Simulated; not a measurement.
# CH4O: ladder of basis sets

Wanted for CH4O: a ladder of basis sets.

All numbers are computed with an electronic-structure code, driven from Python. The levels of theory stand in the script.

### Step 1. The system

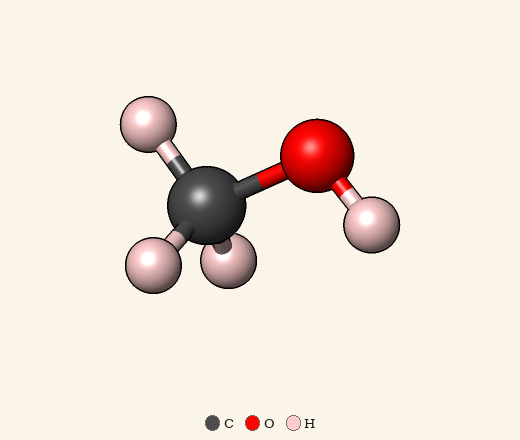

The starting structure, viewed from a chosen angle; carbon dark grey, oxygen red, hydrogen pink.

No structure file is read: the coordinates are typed or built in the script.

### Step 2. Script

Input file basis.py:

```python
from dataclasses import dataclass
import logging
import sys

import dft as az
from rdkit import Chem
from rdkit.Chem import AllChem

logging.basicConfig(stream=sys.stdout, format='%(levelname)s %(message)s')
log = logging.getLogger('calc')
log.setLevel(logging.INFO)


@dataclass(frozen=True)
class Settings:
    functional: str = 'b3lyp'
    vdw: str = 'd3bj'


cfg = Settings()

rd = Chem.AddHs(Chem.MolFromSmiles('CO'))
AllChem.EmbedMolecule(rd, randomSeed=441)
AllChem.UFFOptimizeMolecule(rd)
geometry = az.Crystal.molecule()
for atom, xyz in zip(rd.GetAtoms(), rd.GetConformer().GetPositions()):
    geometry = geometry.atom(atom.GetSymbol(), xyz.round(5).tolist())

model = (
    geometry.calculation()
    .functional(cfg.functional, dispersion=cfg.vdw)
)

energies = {}
for basis in ['cc-pVDZ', 'cc-pVTZ']:
    r = model.basis(gaussian=basis).run(threads=1).report
    size = r['n_frozen'] + r['n_occupied'][0] + r['n_virtual'][0]
    energies[basis] = (r['reference_energy_ev'] / 27.211386246, r['free_energy_ev'] / 27.211386246)
    log.info(f'{basis:14s} {size:4d} orbitals  reference {energies[basis][0]:14.6f} Ha  total {energies[basis][1]:14.6f} Ha')

last = energies['cc-pVTZ'][1]
for basis, (_, total) in energies.items():
    log.info(f'{basis:14s} lies {27.211386 * (total - last):9.4f} eV above cc-pVTZ')
```

### Step 3. The run

Launch:

```bash
> python basis.py
```

What it wrote:

```text
INFO cc-pVDZ          48 orbitals  reference    -115.721040 Ha  total    -115.724149 Ha
INFO cc-pVTZ         116 orbitals  reference    -115.769728 Ha  total    -115.772837 Ha
INFO cc-pVDZ        lies    1.3249 eV above cc-pVTZ
INFO cc-pVTZ        lies    0.0000 eV above cc-pVTZ
```

It took 2 s on 1 thread of Arm Neoverse V2, shared host; peak memory 0.26 GiB.

### Step 4. What each run gave

One row for each of the 2 runs:

```tsv
run	basis	energy (eV)	SCF cycles	CPU time (s)
1	cc-pVDZ	-3149.0145	15	0.55
2	cc-pVTZ	-3150.3394	14	1
```

### Step 5. Results

| quantity | value |
| --- | --- |
| runs compared | 2 |

Against cc-pVDZ: cc-pVTZ -48.7 mHa. The last step alone is -48.69 mHa. From the first set to the last the time grows from 0.6 to 1.0 s. The drop along the ladder measures the basis error, and is no property of the molecule. The geometry is a force-field or estimated start, not a minimum of this method, and the last set is no limit. Much of the fall in a total is atomic energy, which cancels in bond and reaction energies. Total less reference energy is the dispersion correction. b3lyp holds the VWN-RPA fit, as in Gaussian; the form of ORCA and Turbomole is b3lyp5.
